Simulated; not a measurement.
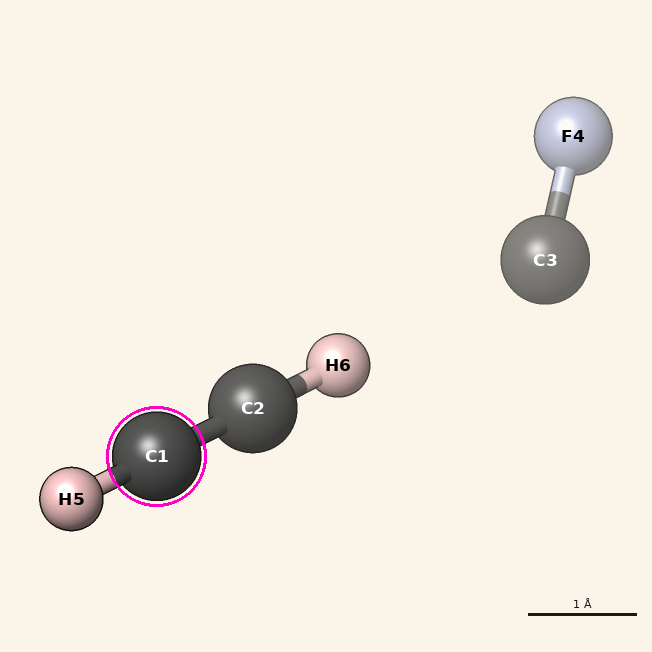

Orthographic view. Depth is shown by fading: the farther an atom, the more it takes the colour of the background. The species is neutral and a spin doublet. Computed geometry: PBE0-D4/def2-TZVP optimisation. No frequency run is at hand to confirm it as a minimum.

Name the neighbours of the circled atom.

Answer. The circled atom is C1; it is bonded to C2, H5.

Which atom is farthest from the viewer?

Answer. F4, 2.0 Å behind the mean position.

Which two atoms are farthest apart in space?

Answer. F4 and H5, 6.86 Å.

Which atom is nearest the viewer?

Answer. H5, 1.8 Å in front of the mean position.

Run time: the PBE0-D4/def2-TZVP run behind this (6 atoms in its input) took 6.7 min on 2 threads of Arm Neoverse V1. The host was shared, and the program was a development build.
